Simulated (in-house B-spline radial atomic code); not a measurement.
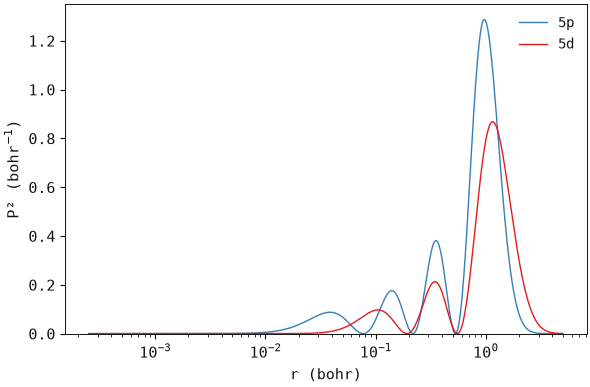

Hg²⁺ (Z = 80, 78 electrons); electrons: [Xe] 4f14 5d10. Level of theory: non-relativistic LDA (Slater, VWN5), spin-polarised, spherical fractional occupations, point nucleus, basis-set limit. Computed with an in-house B-spline radial code.

The plot shows the radial probability densities P² of 5d and 5p.

Describe it and give its main numbers.

Answer. 5p: outer maximum at 0.966 bohr, ⟨r⟩ = 1.08 bohr, 3 nodes, eigenvalue −79.3 eV; 5d: outer maximum at 1.15 bohr, ⟨r⟩ = 1.42 bohr, 2 nodes, eigenvalue −29.9 eV.

The calculation behind this took 0.53 s on one thread (processor not recorded).
